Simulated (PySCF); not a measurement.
System: C4H11FSi2 (SMILES FC/C(=C\[SiH3])C[SiH3]).

Input

```
{"job": {"kind": "uv", "xc": "wB97X-D", "basis": "def2-SVPD", "nstates": 8, "ntriplets": 3}, "charge": 0, "multiplicity": 1}
F      1.052329     0.132689     2.057572
C      0.129401    -0.683952     1.449925
C      0.020442    -0.436494    -0.027803
C      1.029445     0.034227    -0.756256
Si     2.764389     0.461965    -0.167636
C     -1.328236    -0.748150    -0.592712
Si    -2.481489     0.775792    -0.490125
H     -0.828123    -0.497656     1.949097
H      0.448171    -1.715789     1.650297
H      0.831302     0.178336    -1.811872
H      3.576231     0.603796    -1.384271
H      2.777288     1.723159     0.570257
H      3.321167    -0.627851     0.635506
H     -1.230327    -1.041783    -1.638060
H     -1.775564    -1.587595    -0.057766
H     -3.779932     0.397506    -1.050764
H     -1.886418     1.867878    -1.256475
H     -2.648835     1.170239     0.909430
```

Command:

```sh
OMP_NUM_THREADS=1 python probes_run.py task.json out
```

Geometry: GFN2-xTB.

Theory: wB97X-D/def2-SVPD, SCF density, gas phase in PySCF 2.14.0.

Question: What will maps of the electron density and electron localisation function show?

Answer: C–C (1.33 Å): ρ is about 2.3 e/Å³ halfway; the ELF peaks at about 0.90 between the atoms: a short, multiple covalent bond.
C–Si (1.88 Å): the density is about 0.94 e/Å³ at the midpoint; the ELF peaks at about 1 between the atoms; localised, covalent bonding.
C–H (1.08 Å): the density is about 2 e/Å³ at the midpoint; the ELF climbs to about 1 towards the hydrogen, as it does in any bond to H (a covalent bond by its length).
C–C (1.50 Å): the density is about 1.7 e/Å³ at the midpoint; the ELF peaks at about 0.95 between the atoms: a covalent bond.

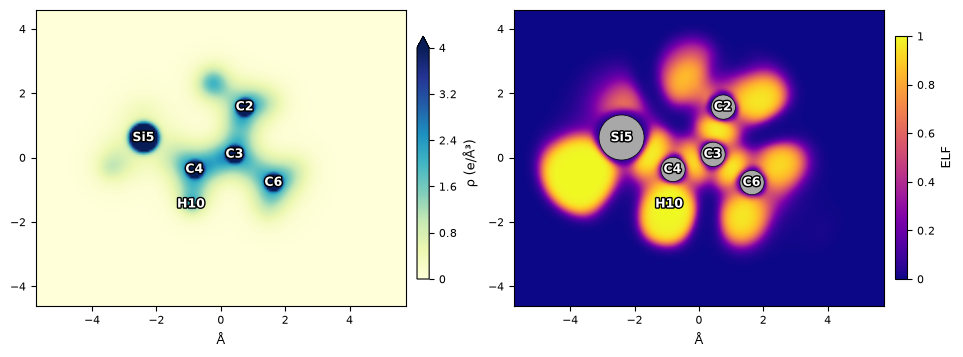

Computed electron density and electron localisation function on the plane of atoms Si5, C4 and H10, in this order. Grey discs cover the atomic cores in the ELF map. 

The TDDFT wB97X-D/def2-SVPD run behind this (18 atoms in its input) took 63 s of wall time on one thread of Intel Xeon Platinum 8488C, with a peak memory of 1.1 GiB. The host was shared, so the time is rough.
